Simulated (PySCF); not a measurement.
Input file:

```
{"job": {"kind": "nmr", "xc": "PBE0", "basis": "pcSseg-1"}, "charge": 0, "multiplicity": 1}
O     -0.372939     2.003854     1.411178
C     -0.872651     1.010740     0.942118
C     -0.127624     0.087299     0.096067
Si     1.660366     0.678041    -0.128827
C     -0.895068    -0.615248    -1.007203
C     -0.489455    -1.382725     0.189838
H     -1.934348     0.757307     1.141781
H      2.313571     0.709540     1.174485
H      1.647809     1.974011    -0.797287
H      2.306622    -0.322396    -0.988091
H     -0.371265    -0.780435    -1.936214
H     -1.938720    -0.362446    -1.130458
H      0.322175    -2.089136     0.106772
H     -1.249151    -1.668879     0.903676
```

Run with:

```sh
OMP_NUM_THREADS=1 python probes_run.py task.json out
```

Geometry: GFN2-xTB.

These are results of PBE0/pcSseg-1, SCF density, gas phase, non-relativistic (PySCF), not measurements.

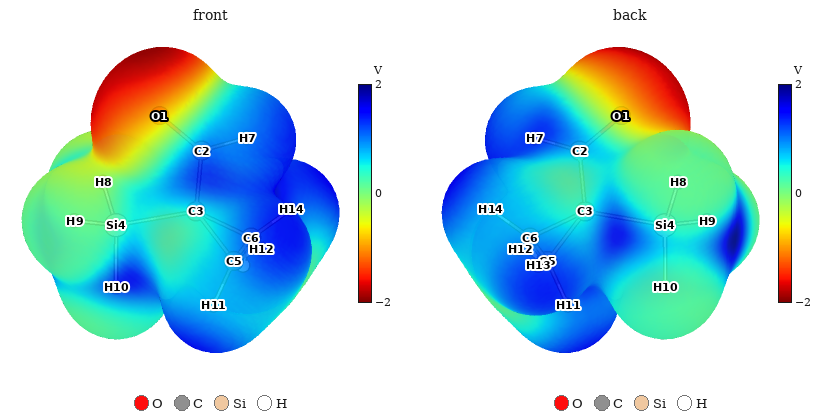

C₄H₈OSi (SMILES O=CC1([SiH3])CC1). The molecular electrostatic potential painted on the density surface at 0.004 e/bohr³, seen from the front and from behind; the colour scale runs from red (negative) to blue (positive).

Describe the electrostatic potential map.

Answer. The most negative region (about −1.9 V) lies over O1, the most positive (about +1.7 V) over Si4. O1 is a likely acceptor of a hydrogen bond.

How polar is the molecule by this calculation?

Answer. Its dipole moment is 3.13 D.

Cost: the PBE0/pcSseg-1 NMR shielding run behind this (14 atoms in its input) took 18 s on one thread of Arm Neoverse V2, with a peak memory of 0.71 GiB. The host was shared with other jobs.
